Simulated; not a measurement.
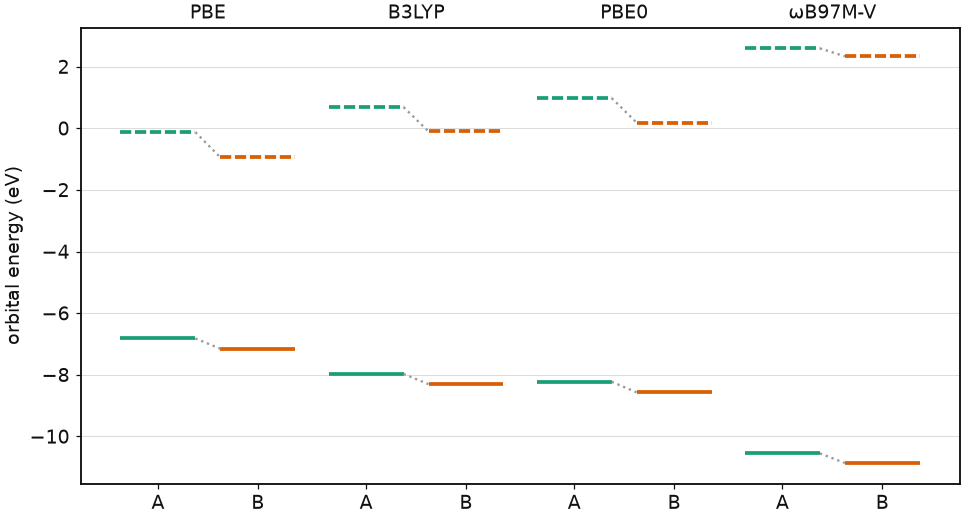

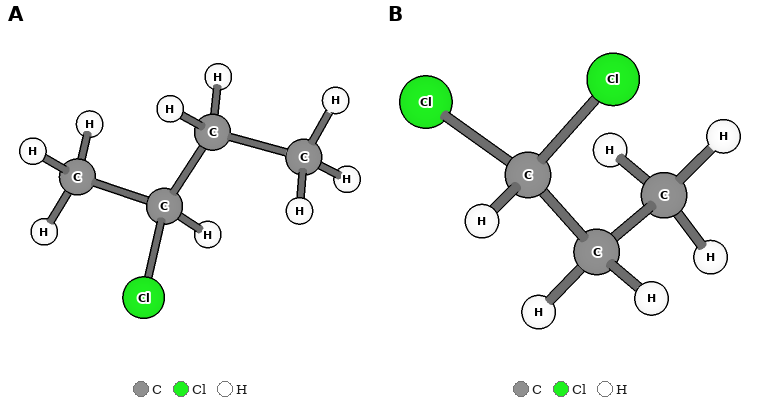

One change: A, C₄H₉Cl (SMILES CC[C@H](C)Cl), becomes B, C₃H₆Cl₂ (SMILES CCC(Cl)Cl). CH₃ on C is replaced by Cl. HOMO (solid) and LUMO (dashed) computed in def2-TZVPP at PBE0-D4/def2-TZVP geometries, both minima by their frequencies, gas phase. Empty levels above zero depend strongly on the basis.

What does the change do to HOMO and LUMO?

Answer. PBE: the HOMO falls by 0.33 eV, the LUMO falls by 0.82 eV, and the separation goes from 6.70 to 6.21 eV. B3LYP: the HOMO falls by 0.33 eV, the LUMO falls by 0.79 eV, and the separation goes from 8.66 to 8.20 eV. PBE0: the HOMO falls by 0.35 eV, the LUMO falls by 0.80 eV, and the separation goes from 9.21 to 8.75 eV. ωB97M-V: the HOMO falls by 0.31 eV, the LUMO falls by 0.26 eV, and the separation goes from 13.15 to 13.20 eV.

Do the functionals agree on the effect?

Answer. They agree on the direction for both levels; the HOMO shift lies between −0.35 and −0.31 eV and the LUMO shift between −0.82 and −0.26 eV, while the separations themselves differ by up to 7.0 eV between functionals.

Caveats: one conformer of each flexible molecule.
